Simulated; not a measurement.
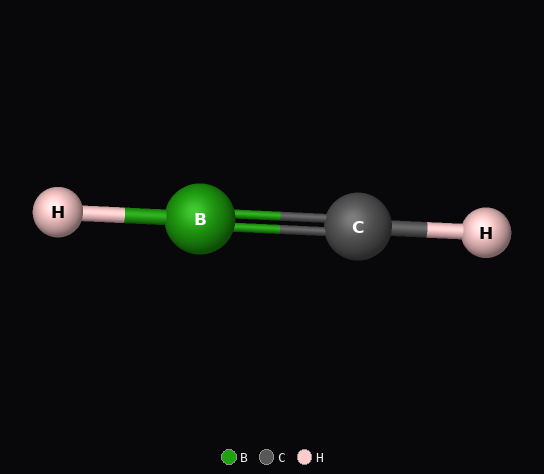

State: charge −1, singlet. Computed geometry: PBE0-D4/def2-TZVPD optimisation. No frequency run is at hand to confirm it as a minimum. Method: RHF-CCSD(T), frozen core/def2-TZVPPD.

Question: Give the T1 diagnostic at this level.

Answer: 0.016.

Timing: a run of the CCSD(T)/def2-TZVPPD calculation behind this (4 atoms in its input) took 1.7 s (wall time) on 2 threads of Intel Xeon Platinum 8375C. The host was shared, and the program was a development build.
